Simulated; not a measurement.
# Run report: Hf4HS8, geometry relaxation (part 1 of 4)

System: Hf4HS8 (slab, 13 atoms in the cell).
Method: DFT PBE+D3(BJ), scalar-relativistic, plane waves, PAW, PAW set soft_1, spin-polarised.

The input holds or restrains some coordinates. Forces given for the steps count only the free coordinates. Figures and captions count atoms from 1; the log counts them from 0 in places.

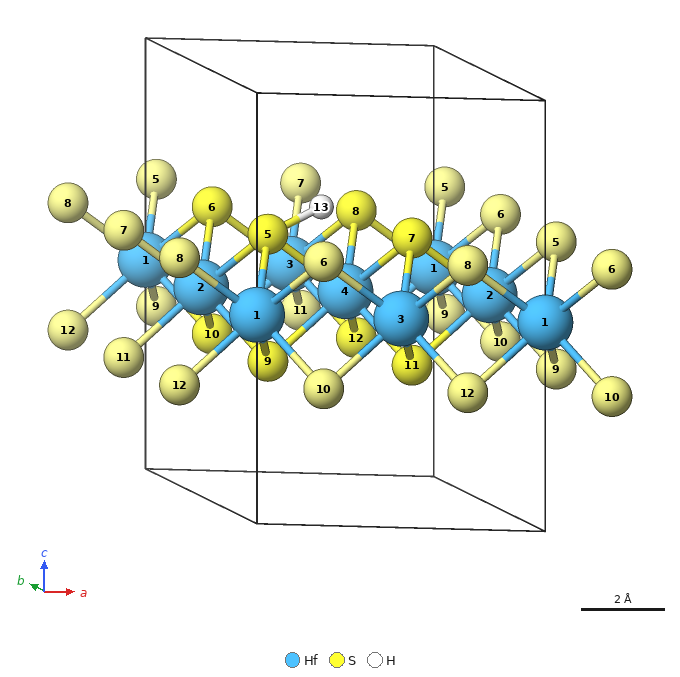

Fig. 1: The input geometry (ball-and-stick view of the cell of the calculation, with the vacuum cut short, seen slightly off an axis; neighbours outside the cell are drawn fainter; atoms are numbered from 1 in the order of the input). An atom can appear more than once, as a periodic image.

**The input**
```yaml
crystal:
  lattice:
    - [7.0257871855, 0.0, 0.0]
    - [-3.5128935927, 6.0845101842, 0.0]
    - [0.0, 0.0, 18.6400026982]
  atoms:
    - { symbol: Hf, position: [0.0, 0.0, 0.2988197716] }
    - { symbol: Hf, position: [0.0, 0.5, 0.2988197716] }
    - { symbol: Hf, position: [0.5, 0.0, 0.2988197716] }
    - { symbol: Hf, position: [0.5, 0.5, 0.2988197716] }
    - { symbol: S, position: [0.1666666667, 0.3333333333, 0.3830472996] }
    - { symbol: S, position: [0.1666666667, 0.8333333333, 0.3830472996] }
    - { symbol: S, position: [0.6666666667, 0.3333333333, 0.3830472996] }
    - { symbol: S, position: [0.6666666667, 0.8333333333, 0.3830472996] }
    - { symbol: S, position: [0.1666666667, 0.3333333333, 0.2145922436] }
    - { symbol: S, position: [0.1666666667, 0.8333333333, 0.2145922436] }
    - { symbol: S, position: [0.6666666667, 0.3333333333, 0.2145922436] }
    - { symbol: S, position: [0.6666666667, 0.8333333333, 0.2145922436] }
    - { symbol: H, position: [0.4166666667, 0.5, 0.409573691], spin: 1.0 }
basis:
  ecutwfc: 420
kpoints:
  mp_grid: { grid: [6, 6, 1] }
hamiltonian:
  xc: pbe
  pseudopotentials: { kind: paw, paw: { folder: soft_1 } }
  dispersion: d3bj
scf:
  occupations: { method: gaussian, width: 0.05 }
output:
  forces: true
  eigenvalues: true
  populations: true
  write_density: true
  write_potential: true
  elf: true
  volumetric_format: npy
magnetization:
  spin_polarized: true
relax:
  adjacent_minimum: "off"
  f_tol: 0.025
  max_steps: 16
  constraints:
    - { sites: [0, 1, 2, 3, 4, 5, 6, 7, 8, 9, 10, 11] }
    - { sites: [12], fix: xy }
efield:
  axis: 3
  dipole_correction: true
  ramp_width: 0.04
```

Command:
```bash
dft run input.yaml --threads 2 --pin off --max-ram 6144MiB --backend cpu --events-out ev --progress --plain --runs-dir out
```

**Output**
```
Engine: dft, x86_64-unknown-linux-gnu
Pseudopotentials: kind: paw
Pseudopotential: Hf, paw, valence charge 26, recommended cutoff 420 eV (normal), [file]
Pseudopotential: S, paw, valence charge 6, recommended cutoff 420 eV (normal), [file]
Pseudopotential: H, paw, valence charge 1, recommended cutoff 420 eV (normal), [file]
Functional definition: PBE
  parameter kappa = 0.804
  parameter beta = 0.06672455060314922
  exchange = pbe_x(kappa = kappa, mu = beta*pi^2/3)
  correlation = pbe_c(beta = beta)
Crystal: 13 atoms, lattice volume = 796.832 Å³
Basis set: ecut = 420 eV, 15537 PW (Γ), exchange–correlation on 96×96×250 points (8 copies of the dense FFT grid, shifted against one another)
Bands: 93, of which v1, the nominal top of the filled ones, is band 77 counted from 1 (76 counted from 0)
Symmetry: 1 space group operations
k-points: 20 of 36 (time reversal used)
Non-local potential: Hf, projectors of the file, l = 0: 3, l = 1: 2, l = 2: 2, l = 3: 3
Non-local potential: S, projectors of the file, l = 0: 2, l = 1: 2, l = 2: 1
Non-local potential: H, projectors of the file, l = 0: 2, l = 1: 1
PAW form: soft (Blöchl's): semilocal exchange-correlation on the pseudo side does not see the compensation charge
PAW one-centre angular grid: Hf, 590 points (default); XC on 64 Gauss nodes
PAW one-centre angular grid: S, 110 points (default); XC on 64 Gauss nodes
PAW one-centre angular grid: H, 110 points (default); XC on 64 Gauss nodes
Initial density: superposition of atomic densities (neutral atoms: chi_scale 0, normalization atom)
Starting moments: Σ|m| = 1 μB on 1 of 13 sites
Initial wavefunctions: pseudopotential atomic-orbital guess
Functional: x = pbe(κ = 0.804, μ = 0.2195149727645171), c = pbe(β = 0.06672455060314922)
SCF iter   1: F=—  HF=-70142.165995 eV  |F-HF|=—  |Δ(HF+E_count)|=         —  Δρ=1.59e-2 (↑1.54e-2 ↓1.59e-2)  dr2=1.21e1  dr2_m=1.66e-1  M=0.759 μB ∫|m|=0.848 μB  β_m=0.30  ethr=3.10e-3  p=0.000 e·Å  D=9.91e-6 V/Å  ΔV_dip=-0.00 eV  dr2_dipole=7.88e-2  V_vac-E_F(+/−)=6.40/6.40 eV  ⟨swp⟩=7.7  Hψ=16630  notcnv=0  defer=84
efield: sawtooth ramp at fractional position 0.7921 (placed from the atoms, in the widest stretch of the axis that holds none; the zero of the levels goes with the place), width 0.0400; the density the first Hamiltonian is built on has a dipole p = 0.000 e·Å; the dipole correction subtracts the counter field D = 9.91e-6 V/Å, which shifts the + side's vacuum level by -0.00 eV against the − side's; the planar-averaged density in the ramp window peaks in size at 3.8e-6 e/Å³
preconditioner: auto → LDOS  [metal: Δε(μ)=0.007 eV  Ē_g=11.502 eV  σ=0.050 eV  W_gap=0.08  n_scr=126 (ndim 8)  ℏωp=14.5 eV  f_vac=0.645  D(μ)=4.27/eV (n_scr^D=4)]
spin=Collinear: LDOS preconditioning applied to the charge; magnetization (m = ρ↑ − ρ↓) channel mixes plain (no charge-response kernel on spin).
SCF iter   2: F=—  HF=-70139.760436 eV  |F-HF|=—  |Δ(HF+E_count)|=    2.41e0  Δρ=9.90e-3 (↑9.36e-3 ↓9.90e-3)  dr2=3.44e0  dr2_m=1.16e-1  M=0.693 μB ∫|m|=0.770 μB  β_m=0.30  ethr=3.10e-3  p=0.069 e·Å  D=1.58e-2 V/Å  ΔV_dip=-0.29 eV  dr2_dipole=3.38e-3  V_vac-E_F(+/−)=5.94/6.24 eV  ⟨swp⟩=3.0  Hψ=6260  notcnv=0  defer=480  κ⁻¹=1.0e0(r=1)
SCF iter   3: F=—  HF=-70139.142628 eV  |F-HF|=—  |Δ(HF+E_count)|=   6.18e-1  Δρ=5.75e-3 (↑5.21e-3 ↓5.75e-3)  dr2=4.80e-1  dr2_m=7.72e-2  M=0.629 μB ∫|m|=0.704 μB  β_m=0.30  ethr=2.25e-3  p=0.105 e·Å  D=2.39e-2 V/Å  ΔV_dip=-0.45 eV  dr2_dipole=5.33e-3  V_vac-E_F(+/−)=5.59/6.04 eV  ⟨swp⟩=2.9  Hψ=5887  notcnv=0  defer=480  κ⁻¹=1.2e-2(r=2)
SCF iter   4: F=—  HF=-70139.215533 eV  |F-HF|=—  |Δ(HF+E_count)|=   7.29e-2  Δρ=3.17e-3 (↑2.60e-3 ↓3.17e-3)  dr2=7.16e-2  dr2_m=4.94e-2  M=0.565 μB ∫|m|=0.637 μB  β_m=0.30  ethr=3.14e-4  p=0.077 e·Å  D=1.75e-2 V/Å  ΔV_dip=-0.33 eV  dr2_dipole=3.76e-3  V_vac-E_F(+/−)=5.65/5.97 eV  ⟨swp⟩=4.2  Hψ=6978  notcnv=0  defer=460  κ⁻¹=8.9e-4(r=3)
SCF iter   5: F=—  HF=-70139.255573 eV  |F-HF|=—  |Δ(HF+E_count)|=   4.00e-2  Δρ=2.52e-3 (↑1.98e-3 ↓2.52e-3)  dr2=1.97e-2  dr2_m=3.18e-2  M=0.529 μB ∫|m|=0.597 μB  β_m=0.30  ethr=4.68e-5  p=0.097 e·Å  D=2.19e-2 V/Å  ΔV_dip=-0.41 eV  dr2_dipole=5.00e-5  V_vac-E_F(+/−)=5.62/6.02 eV  ⟨swp⟩=2.7  Hψ=6294  notcnv=0  defer=460  κ⁻¹=8.9e-4(r=4)
SCF iter   6: F=—  HF=-70139.288907 eV  |F-HF|=—  |Δ(HF+E_count)|=   3.33e-2  Δρ=1.97e-3 (↑1.49e-3 ↓1.97e-3)  dr2=7.63e-3  dr2_m=2.04e-2  M=0.498 μB ∫|m|=0.563 μB  β_m=0.30  ethr=1.29e-5  p=0.099 e·Å  D=2.26e-2 V/Å  ΔV_dip=-0.42 eV  dr2_dipole=1.78e-4  V_vac-E_F(+/−)=5.64/6.06 eV  ⟨swp⟩=2.5  Hψ=6004  notcnv=0  defer=460  κ⁻¹=1.2e-4(r=5)
SCF iter   7: F=—  HF=-70139.308738 eV  |F-HF|=—  |Δ(HF+E_count)|=   1.98e-2  Δρ=1.54e-3 (↑1.19e-3 ↓1.54e-3)  dr2=2.61e-3  dr2_m=1.33e-2  M=0.473 μB ∫|m|=0.534 μB  β_m=0.30  ethr=4.99e-6  p=0.098 e·Å  D=2.22e-2 V/Å  ΔV_dip=-0.41 eV  dr2_dipole=1.38e-4  V_vac-E_F(+/−)=5.64/6.06 eV  ⟨swp⟩=2.3  Hψ=6246  notcnv=0  defer=460  κ⁻¹=2.2e-5(r=6)
SCF iter   8: F=—  HF=-70139.320043 eV  |F-HF|=—  |Δ(HF+E_count)|=   1.13e-2  Δρ=1.22e-3 (↑9.74e-4 ↓1.22e-3)  dr2=9.72e-4  dr2_m=8.69e-3  M=0.453 μB ∫|m|=0.511 μB  β_m=1.20  ethr=1.71e-6  p=0.095 e·Å  D=2.15e-2 V/Å  ΔV_dip=-0.40 eV  dr2_dipole=5.20e-7  V_vac-E_F(+/−)=5.66/6.06 eV  ⟨swp⟩=3.1  Hψ=6807  notcnv=0  defer=458
Mixer restart at iter 8: flushing history
spin-set hold released at iteration 8 (site moments contracting): the magnetisation degrees of freedom join the quasi-Newton model from the next iteration; the mixer history was flushed
SCF iter   9: F=—  HF=-70139.337498 eV  |F-HF|=—  |Δ(HF+E_count)|=   1.75e-2  Δρ=4.03e-4 (↑1.82e-4 ↓4.03e-4)  dr2=8.84e-4  dr2_m=5.49e-4  M=0.387 μB ∫|m|=0.435 μB  β_m=0.34  ethr=6.35e-7  p=0.096 e·Å  D=2.18e-2 V/Å  ΔV_dip=-0.41 eV  dr2_dipole=6.00e-6  V_vac-E_F(+/−)=5.66/6.07 eV  ⟨swp⟩=4.2  Hψ=9198  notcnv=0  defer=458
density mixer auto → msr1: a metal under ldos (density of states about μ 0.49 of a free-electron gas's, 126 screened modes)
SCF iter  10: F=—  HF=-70139.339232 eV  |F-HF|=—  |Δ(HF+E_count)|=   1.73e-3  Δρ=2.09e-4 (↑1.62e-4 ↓2.09e-4)  dr2=6.16e-4  dr2_m=1.46e-4  M=0.359 μB ∫|m|=0.402 μB  β_m=0.67  ethr=5.78e-7  p=0.096 e·Å  D=2.19e-2 V/Å  ΔV_dip=-0.41 eV  dr2_dipole=1.24e-5  V_vac-E_F(+/−)=5.66/6.07 eV  ⟨swp⟩=3.0  Hψ=6409  notcnv=0  defer=459
SCF iter  11: F=—  HF=-70139.340693 eV  |F-HF|=—  |Δ(HF+E_count)|=   1.46e-3  Δρ=8.48e-5 (↑7.64e-5 ↓8.48e-5)  dr2=9.76e-5  dr2_m=2.82e-5  M=0.311 μB ∫|m|=0.345 μB  β_m=0.78  ethr=4.03e-7  p=0.096 e·Å  D=2.18e-2 V/Å  ΔV_dip=-0.41 eV  dr2_dipole=2.56e-9  V_vac-E_F(+/−)=5.66/6.07 eV  ⟨swp⟩=3.0  Hψ=6856  notcnv=0  defer=459
SCF iter  12: F=—  HF=-70139.340881 eV  |F-HF|=—  |Δ(HF+E_count)|=   1.88e-4  Δρ=4.79e-5 (↑4.60e-5 ↓4.79e-5)  dr2=3.56e-5  dr2_m=1.26e-5  M=0.284 μB ∫|m|=0.313 μB  β_m=0.87  ethr=6.38e-8  p=0.097 e·Å  D=2.19e-2 V/Å  ΔV_dip=-0.41 eV  dr2_dipole=5.97e-6  V_vac-E_F(+/−)=5.66/6.07 eV  ⟨swp⟩=3.0  Hψ=7633  notcnv=0  defer=459
SCF iter  13: F=—  HF=-70139.340993 eV  |F-HF|=—  |Δ(HF+E_count)|=   1.13e-4  Δρ=2.87e-5 (↑2.87e-5 ↓2.42e-5)  dr2=1.01e-5  dr2_m=4.16e-6  M=0.259 μB ∫|m|=0.284 μB  β_m=0.83  ethr=1.02e-8  p=0.096 e·Å  D=2.17e-2 V/Å  ΔV_dip=-0.40 eV  dr2_dipole=1.17e-6  V_vac-E_F(+/−)=5.66/6.06 eV  ⟨swp⟩=25.6  Hψ=50695  notcnv=0
SCF iter  14: F=—  HF=-70139.341016 eV  |F-HF|=—  |Δ(HF+E_count)|=   2.28e-5  Δρ=1.92e-5 (↑1.92e-5 ↓1.76e-5)  dr2=2.75e-6  dr2_m=2.01e-6  M=0.248 μB ∫|m|=0.272 μB  β_m=0.92  ethr=6.63e-9  p=0.096 e·Å  D=2.18e-2 V/Å  ΔV_dip=-0.41 eV  dr2_dipole=4.08e-9  V_vac-E_F(+/−)=5.66/6.07 eV  ⟨swp⟩=15.2  Hψ=42287  notcnv=0
SCF iter  15: F=—  HF=-70139.341027 eV  |F-HF|=—  |Δ(HF+E_count)|=   1.08e-5  Δρ=1.50e-5 (↑1.50e-5 ↓1.30e-5)  dr2=8.84e-7  dr2_m=1.25e-6  M=0.242 μB ∫|m|=0.265 μB  β_m=0.96  ethr=1.80e-9  p=0.096 e·Å  D=2.18e-2 V/Å  ΔV_dip=-0.41 eV  dr2_dipole=1.96e-8  V_vac-E_F(+/−)=5.66/6.07 eV  ⟨swp⟩=14.3  Hψ=40447  notcnv=0
SCF iter  16: F=—  HF=-70139.341042 eV  |F-HF|=—  |Δ(HF+E_count)|=   1.53e-5  Δρ=9.77e-6 (↑9.77e-6 ↓8.28e-6)  dr2=1.83e-6  dr2_m=3.63e-7  M=0.230 μB ∫|m|=0.250 μB  β_m=0.80  ethr=5.78e-10  p=0.096 e·Å  D=2.17e-2 V/Å  ΔV_dip=-0.41 eV  dr2_dipole=2.11e-7  V_vac-E_F(+/−)=5.66/6.07 eV  ⟨swp⟩=15.2  Hψ=41553  notcnv=0
SCF iter  17: F=—  HF=-70139.341047 eV  |F-HF|=—  |Δ(HF+E_count)|=   4.34e-6  Δρ=4.80e-6 (↑4.80e-6 ↓4.29e-6)  dr2=2.91e-7  dr2_m=1.06e-7  M=0.222 μB ∫|m|=0.241 μB  β_m=0.78  ethr=5.78e-10  p=0.096 e·Å  D=2.18e-2 V/Å  ΔV_dip=-0.41 eV  dr2_dipole=1.45e-9  V_vac-E_F(+/−)=5.66/6.07 eV  ⟨swp⟩=14.6  Hψ=40737  notcnv=0
SCF iter  18: F=-70139.341049 eV  HF=-70139.341048 eV  |F-HF|=7.49e-8  |Δ(HF+E_count)|=   1.77e-6  Δρ=1.98e-6 (↑1.98e-6 ↓1.75e-6)  dr2=9.77e-8  dr2_m=1.42e-8  M=0.215 μB ∫|m|=0.234 μB  ethr=1.90e-10  p=0.096 e·Å  D=2.18e-2 V/Å  ΔV_dip=-0.41 eV  dr2_dipole=8.08e-9  V_vac-E_F(+/−)=5.66/6.07 eV  ⟨swp⟩=14.3  Hψ=40078  notcnv=0
SCF 1 converged in 18 iterations: F = -70139.341049 eV  dr2 = 9.77e-8
  greatest PAW one-centre occupation: 0.999 electrons in one spin orbital (limit 2), on the Hf atom at site 2 (counted from 0), in its partial waves of l = 0
relax step   1: F+E_penalty+E_count = -70139.34104851 eV  Δ(F+E_penalty+E_count) = +0.000e0 eV  max|allowed force component| = 4.844e-1 eV/Å  Δτ_max = 0.0000 Å  (18 SCF iters, dr2 threshold 1.56e-5 eV, accepted)
Initial density: handed on by an earlier stage of this run
Starting moments: Σ|m| = 1 μB on 1 of 13 sites; this step starts from the density that it was given
Initial wavefunctions: those handed on with the density
iter 1 solved again at ethr=1.47e-5 eV; its pass at ethr=3.10e-3 eV (dr2=2.25e-2 eV) is discarded
```
